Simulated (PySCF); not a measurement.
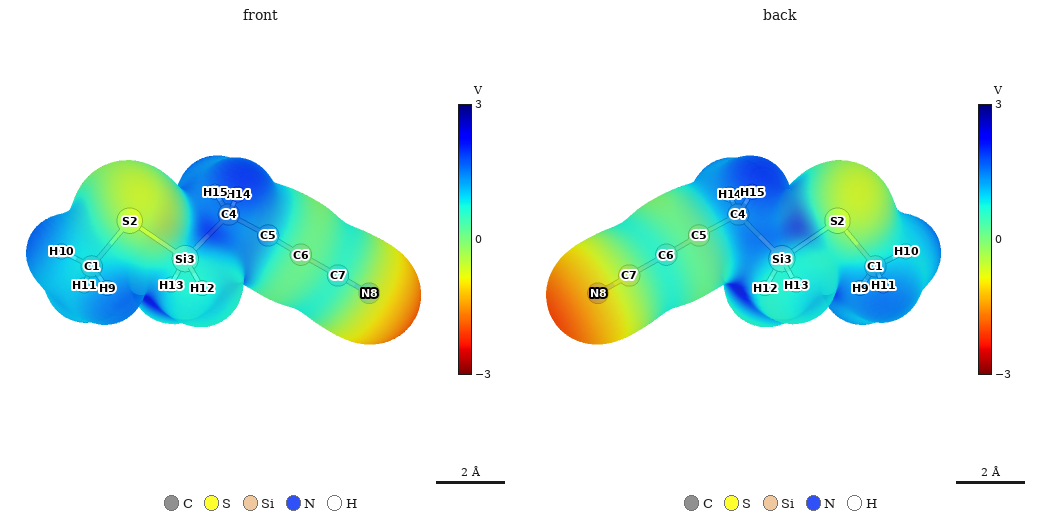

Figure. C5H7NSSi (SMILES CS[SiH2]CC#CC#N). The molecular electrostatic potential painted on the density surface at 0.004 e/bohr³, seen from the front and from behind; the colour scale runs from red (negative) to blue (positive).

Geometry: GFN2-xTB.

The calculation used PySCF, PBE0/def2-SVPD, SCF density, gas phase.

Input file:

```
{"job": {"kind": "uv", "xc": "PBE0", "basis": "def2-SVPD", "nstates": 8, "ntriplets": 3}, "charge": 0, "multiplicity": 1}
C     -3.368122     0.136010     0.907464
S     -2.380367    -0.280118    -0.558970
Si    -0.423468     0.116208     0.212924
C      0.751949    -0.283450    -1.238412
C      2.106827    -0.059219    -0.855498
C      3.240411     0.145935    -0.487502
C      4.523723     0.367342    -0.097815
N      5.607725     0.555955     0.237326
H     -3.208825     1.176672     1.170147
H     -4.407688    -0.025889     0.643246
H     -3.088923    -0.512320     1.731570
H     -0.328525     1.522130     0.600572
H     -0.165687    -0.755751     1.356861
H      0.508545     0.344042    -2.098659
H      0.628010    -1.324457    -1.545164
```

Command:

```sh
OMP_NUM_THREADS=1 python probes_run.py task.json out
```

Which sites attract a positive test charge, and which a negative one?

Answer. A positive charge is drawn to the negative regions and a negative charge to the positive ones. The most negative region (about −2.0 V) lies over N8, the most positive (about +2.3 V) over Si3. N8 is a likely acceptor of a hydrogen bond.

What dipole moment does the calculation give?

Answer. Its dipole moment is 5.44 D.

Timing: the TDDFT PBE0/def2-SVPD run behind this (15 atoms in its input) took 91 s on one thread of Arm Neoverse N1, with a peak memory of 0.91 GiB. The host was shared with other jobs.
